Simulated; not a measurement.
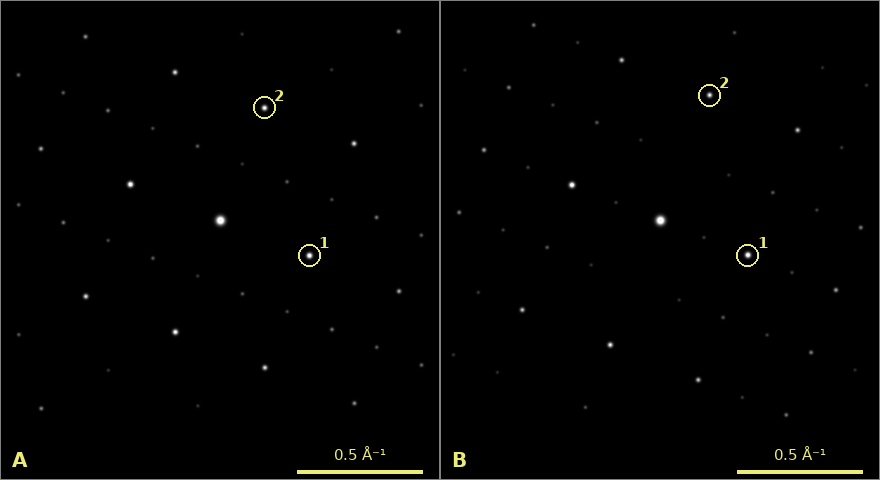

Kinematic electron diffraction patterns (120 kV, B = 0.5 Å², same scale) along [101] of the run's own cell, for the start and the end of one relaxation of Ga3P with the program, DFT PBE, scalar-relativistic, plane waves, PAW. k mesh 6×6×6. The start is a generated model structure, and the relaxation ends in the nearest stationary point of its symmetry, not necessarily the ground state. Spot 1 is 0 -2 0 and spot 2 is 2 0 -2 in both.

Start structure:

```yaml
crystal:
  lattice:
    - [4.14054, 2.39054, 2.49942]
    - [-4.14054, 2.39054, 2.49942]
    - [0.00000, -4.78109, 2.49942]
  atoms:
    - { symbol: Ga, position: [0.76640, 0.30082, 0.76640] }
    - { symbol: Ga, position: [0.76640, 0.76640, 0.30082] }
    - { symbol: Ga, position: [0.30082, 0.76640, 0.76640] }
    - { symbol: Ga, position: [0.23360, 0.69918, 0.23360] }
    - { symbol: Ga, position: [0.69918, 0.23360, 0.23360] }
    - { symbol: Ga, position: [0.23360, 0.23360, 0.69918] }
    - { symbol: P, position: [0.22743, 0.22743, 0.22743] }
    - { symbol: P, position: [0.77257, 0.77257, 0.77257] }
```

Which pattern belongs to the start structure, and which to the relaxed one?

Answer. A is the start: its cell gives d(1) = 2.591 Å, d(2) = 2.070 Å and an angle of 90.0°. B is the relaxed structure, with d(1) = 2.637 Å (+1.7 %), d(2) = 1.857 Å (-10.3 %) and 90.0°.

Summarise the relaxation behind the change.

Answer. The volume changed by -1.2 % to 18.33 Å³ an atom; with the mean shift removed, the atoms moved by up to 0.22 Å relative to the cell; the space group stayed R-3m (No. 166); the free energy fell by 35 meV an atom. Relaxed cell: a = 5.273 Å, b = 5.273 Å, c = 5.273 Å, α = 89.57°, β = 89.57°, γ = 89.57°.

Timing: the PBE cell relaxation behind this (8 atoms in its input) took 6.6 min on one thread of Intel Xeon Platinum 8259CL (Skylake/Cascade Lake), with a peak memory of 0.58 GiB. Launch command: `dft run input.yaml --threads 1 --pin off --max-ram 2560MiB --backend cpu --events-out ev --progress --plain --runs-dir out`. The host was shared, and the program was a development build.
